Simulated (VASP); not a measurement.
## From one sheet to two: InSe monolayer

Aim: relax InSe monolayer, place its levels against the vacuum, then find how two sheets stack and bind.

Program: VASP 6.6.1. Level of theory: PBE with D3(BJ); plane waves and PAW (In, Se), in the first sound run; inputs show where later runs differ. Results are calculated unless marked as measured.

## 1. The structure

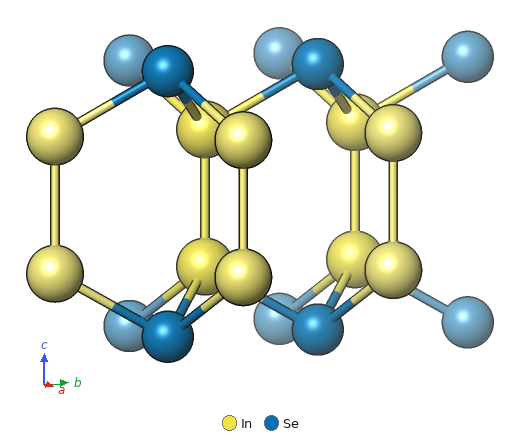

The starting structure, seen from the side, with the c axis up (indium yellow, selenium blue). 1×2×1 cells are drawn. Some periodic images of atoms are drawn too.

The cell holds 4 atoms: 2 In and 2 Se. Cell: a = 4.038 Å, b = 4.038 Å, c = 22.000 Å, α = 90.0°, β = 90.0°, γ = 120.0°. Vacuum lies along c.

## 2. A second relaxation

The plane waves were chosen for the start cell, so the relaxation is repeated from its end.

INCAR

```
SYSTEM = InSe
PREC = Normal
ENCUT = 350
EDIFF = 1E-06
NELM = 120
ISMEAR = 0
SIGMA = 0.03
LREAL = .FALSE.
ALGO = Normal
GGA = PE
IVDW = 12
NBANDS = 15
LORBIT = 11
LWAVE = .FALSE.
LCHARG = .FALSE.
KPAR = 4
IBRION = 2
NSW = 30
ISIF = 3
EDIFFG = -0.015
POTIM = 0.4
IDIPOL = 3
LDIPOL = .TRUE.
DIPOL = 0.5 0.5 0.5
LATTICE_CONSTRAINTS = .TRUE. .TRUE. .FALSE.
```

POSCAR

```
InSe
1.0
    4.0377204441      0.0000000000      0.0000000000
   -2.0188602220      3.4967684780      0.0000000000
    0.0000000000      0.0000000000     22.0000000000
In Se
2 2
Direct
    0.3333333333      0.6666666667      0.4366860628
    0.3333333333      0.6666666667      0.5633139372
    0.6666666667      0.3333333333      0.3773759262
    0.6666666667      0.3333333333      0.6226240738
```

KPOINTS

```
Automatic mesh
0
Gamma
9 9 1
0 0 0
```

Potentials, in the order of the species: In and Se (PBE family, release 64).

On the command line:

```
$ mpirun -np 4 vasp_std
```

What it wrote:

```text
[banner, memory and clock lines left out]
running    4 mpi-ranks, on    1 nodes
 distrk:  each k-point on    1 cores,    4 groups
 distr:  one band on    1 cores,    1 groups

 POSCAR found type information on POSCAR InSe
 POSCAR found :  2 types and       4 ions
 LDA part: xc-table for (Slater+PW92), standard interpolation
 POSCAR, INCAR and KPOINTS ok, starting setup
 FFT: planning ... GRIDC
 FFT: planning ... GRID_SOFT
 FFT: planning ... GRID
 WAVECAR not read
 entering main loop
       N       E                     dE             d eps       ncg     rms          rms(c)
DAV:   1     0.974795638696E+02    0.97480E+02   -0.44165E+03   360   0.607E+02
DAV:   2    -0.162986023004E+01   -0.99109E+02   -0.94125E+02   559   0.127E+02
DAV:   3    -0.143736338301E+02   -0.12744E+02   -0.12618E+02   451   0.531E+01
DAV:   4    -0.147054886221E+02   -0.33185E+00   -0.33103E+00   479   0.103E+01
DAV:   5    -0.147125622906E+02   -0.70737E-02   -0.70723E-02   480   0.139E+00    0.654E+00
DAV:   6    -0.142598182785E+02    0.45274E+00   -0.66635E-01   458   0.407E+00    0.398E+00
DAV:   7    -0.142057509430E+02    0.54067E-01   -0.34832E-01   437   0.259E+00    0.863E-01
DAV:   8    -0.141989068301E+02    0.68441E-02   -0.27607E-02   486   0.924E-01    0.361E-01
DAV:   9    -0.141991127611E+02   -0.20593E-03   -0.50900E-03   479   0.431E-01    0.103E-01
DAV:  10    -0.141991821622E+02   -0.69401E-04   -0.26867E-04   569   0.774E-02    0.688E-02
DAV:  11    -0.141992449214E+02   -0.62759E-04   -0.15626E-04   451   0.671E-02    0.364E-02
DAV:  12    -0.141992622977E+02   -0.17376E-04   -0.68214E-06   444   0.142E-02    0.992E-03
DAV:  13    -0.141993298843E+02   -0.67587E-04   -0.24804E-05   444   0.202E-02    0.558E-03
DAV:  14    -0.141993490739E+02   -0.19190E-04   -0.19515E-06   440   0.559E-03    0.783E-03
DAV:  15    -0.141993888701E+02   -0.39796E-04   -0.88208E-06   437   0.105E-02    0.280E-03
DAV:  16    -0.141993934670E+02   -0.45969E-05   -0.45223E-07   425   0.308E-03    0.194E-03
DAV:  17    -0.141994010929E+02   -0.76259E-05   -0.61727E-07   355   0.296E-03    0.786E-04
DAV:  18    -0.141994056503E+02   -0.45574E-05   -0.17055E-07   369   0.179E-03    0.652E-04
DAV:  19    -0.141994135905E+02   -0.79402E-05   -0.35853E-07   299   0.172E-03    0.469E-04
DAV:  20    -0.141994157895E+02   -0.21991E-05   -0.73994E-08   369   0.789E-04    0.414E-04
DAV:  21    -0.141994168581E+02   -0.10685E-05   -0.43886E-08   327   0.586E-04    0.175E-04
DAV:  22    -0.141994171125E+02   -0.25447E-06   -0.77543E-09   362   0.292E-04
   1 F= -.15081198E+02 E0= -.15081198E+02  d E =-.150812E+02
 curvature:   0.00 expect dE= 0.000E+00 dE for cont linesearch  0.000E+00
 trial: gam= 0.00000 g(F)=  0.195E-05 g(S)=  0.122E-04 ort = 0.000E+00 (trialstep = 0.100E+01)
 search vector abs. value=  0.142E-04
 reached required accuracy - stopping structural energy minimisation
```

Elapsed: 5.2 s, on 4 MPI ranks of Intel Xeon 6975P-C (Granite Rapids), shared host; peak memory 0.81 GiB.

Lines that name or quote the potential files are left out of all logs, and their timing lines are given in words.

From OUTCAR (step 2):

```text
ion  position               nearest neighbor table
   1  0.333  0.667  0.437-   3 2.67   3 2.67   3 2.67   2 2.79
   2  0.333  0.667  0.563-   4 2.67   4 2.67   4 2.67   1 2.79
   3  0.667  0.333  0.377-   1 2.67   1 2.67   1 2.67
   4  0.667  0.333  0.623-   2 2.67   2 2.67   2 2.67

  LATTYP: Found a hexagonal cell.
 ALAT       =     4.0377204441
 C/A-ratio  =     5.4486189187

 Subroutine GETGRP returns: Found 12 space group operations
 (whereof 12 operations were pure point group operations)

The static configuration has the point symmetry D_3h.

 Found     12 irreducible k-points:

   k-points           NKPTS =     12   k-points in BZ     NKDIM =     12   number of bands    NBANDS=     15

   dimension x,y,z NGX =    18 NGY =   18 NGZ =  108
   dimension x,y,z NGXF=    36 NGYF=   36 NGZF=  216

   ENCUT  =  350.0 eV  25.72 Ry    5.07 a.u.   6.16  6.16 33.56*2*pi/ulx,y,z

   NELECT =      18.0000    total number of electrons

 k-points in reciprocal lattice and weights: Automatic mesh
   0.00000000  0.00000000  0.00000000       0.012
   0.11111111 -0.00000000  0.00000000       0.074
   0.22222222  0.00000000  0.00000000       0.074
   0.33333333 -0.00000000  0.00000000       0.074
   0.44444444  0.00000000  0.00000000       0.074
   0.11111111  0.11111111  0.00000000       0.074
   0.22222222  0.11111111  0.00000000       0.148
   0.33333333  0.11111111  0.00000000       0.148
   0.44444444  0.11111111  0.00000000       0.074
   0.22222222  0.22222222  0.00000000       0.074
   0.33333333  0.22222222  0.00000000       0.148
   0.33333333  0.33333333  0.00000000       0.025

 dipolmoment           0.000000      0.000000      0.000000 electrons x Angstroem

 average (electrostatic) potential at core
       1 -44.7505       2 -44.7505       3 -60.2451       4 -60.2451

 E-fermi :  -2.7994

 k-point     1 :       0.0000    0.0000    0.0000
  band No.  band energies     occupation
    ...
      5      -3.3717      2.00000
      6      -3.3717      2.00000
      7      -3.2993      2.00000
      8      -3.2993      2.00000
      9      -3.0015      2.00000
     10      -1.3024      0.00000
     11      -0.0815      0.00000
     12       2.1366      0.00000
     13       2.1366      0.00000
     14       2.6892      0.00000
    ...

 k-point     2 :       0.1111   -0.0000    0.0000
  band No.  band energies     occupation
    ...
      5      -4.0246      2.00000
      6      -3.9111      2.00000
      7      -3.5177      2.00000
      8      -3.4284      2.00000
      9      -2.9397      2.00000
     10      -0.7411      0.00000
     11       0.5034      0.00000
     12       1.5204      0.00000
     13       2.2434      0.00000
     14       2.6986      0.00000
    ...

 k-point     3 :       0.2222    0.0000    0.0000
  band No.  band energies     occupation
    ...
      5      -5.0069      2.00000
      6      -4.5588      2.00000
      7      -3.8486      2.00000
      8      -3.7247      2.00000
      9      -2.9691      2.00000
     10      -0.1938      0.00000
     11       0.1913      0.00000
     12       1.8087      0.00000
     13       2.0843      0.00000
     14       2.3814      0.00000
    ...

 Edisp (eV)   -0.88178

  Total      -0.02514    -0.02514    -0.00531    -0.00000     0.00000     0.00000
  in kB      -0.12968    -0.12968    -0.02740    -0.00000     0.00000     0.00000
  external pressure =       -0.10 kB  Pullay stress =        0.00 kB

  energy-cutoff  :      350.00
  volume of cell :      310.62
      direct lattice vectors                 reciprocal lattice vectors
     4.037720444  0.000000000  0.000000000     0.247664496  0.142989164  0.000000000
    -2.018860222  3.496768478  0.000000000     0.000000000  0.285978327  0.000000000
     0.000000000  0.000000000 22.000000000     0.000000000  0.000000000  0.045454545

 POSITION                                       TOTAL-FORCE (eV/Angst)
 -----------------------------------------------------------------------------------
     -0.00000      2.33118      9.60709        -0.000000     -0.000000     -0.004971
     -0.00000      2.33118     12.39291        -0.000000     -0.000000      0.004971
      2.01886      1.16559      8.30227         0.000000     -0.000000      0.000773
      2.01886      1.16559     13.69773         0.000000      0.000000     -0.000773
 -----------------------------------------------------------------------------------
    total drift:                                0.000003     -0.000002      0.000000

  FREE ENERGIE OF THE ION-ELECTRON SYSTEM (eV)
  ---------------------------------------------------
  free  energy   TOTEN  =       -15.0811981785 eV

  energy  without entropy=      -15.0811981785  energy(sigma->0) =      -15.08119818

 reached required accuracy - stopping structural energy minimisation

 vacuum level on the upper side and lower side of the slab         3.029         3.029

 total charge
# of ion       s       p       d       tot
------------------------------------------
    1        1.213   1.254   0.175   2.642
    2        1.213   1.254   0.175   2.642
    3        1.473   2.328   0.018   3.819
    4        1.473   2.328   0.018   3.819
--------------------------------------------------
tot          5.372   7.164   0.386  12.921

[... 3 further parts left out ...]
```

CONTCAR:

```
InSe
   1.00000000000000
     4.0377204440999996    0.0000000000000000    0.0000000000000000
    -2.0188602219999998    3.4967684779999999    0.0000000000000000
     0.0000000000000000    0.0000000000000000   22.0000000000000000
  In              Se
     2     2
Direct
     0.3333333332999970    0.6666666667000030    0.4366860627999998
     0.3333333332999970    0.6666666667000030    0.5633139372000002
     0.6666666667000030    0.3333333332999970    0.3773759262000027
     0.6666666667000030    0.3333333332999970    0.6226240737999973
```

The gap is read on the k-mesh alone, so it is an upper bound where the band edges lie off the mesh. The data set In keeps the semicore shell frozen, which is cheaper and a little less accurate. The run keeps the 12 symmetry operations of its start, so it cannot find a distortion of lower symmetry.

Little changed from the start: no atom moved by 0.005 Å and no cell edge by 0.1 %.

Numbers from this step:

```yaml
electronic_cycles: 22
electrons: 18
free_energy_toten: -15.08 eV
fermi_energy: -2.799 eV
metallic: no
dipole_moment: 0, 0, 0 e·Å
gap_on_the_k_mesh: 1.633 eV
least_direct_gap_on_the_k_mesh: 1.699 eV
```

The start already met the threshold, so nothing moved.

(Continued in part 2 of 9.)

[Lines on the potential files, build, host, timing and source positions are cut from VASP's logs without a mark.]

[Logs are printed without paths, hosts, clocks, repeated set-up lines and the standing remarks that a program may print on its own settings, such as how far it seeks lower states.]

[Hosts, paths, dates, database ids (printed as entryN), source tags and the programs' standing remarks are cut or masked in the printed files.]

[Runs that stopped without an error message from VASP are left out.]

[In band tables of VASP the shares of atoms and orbitals are scaled to a sum of 1 inside the atoms' spheres.]
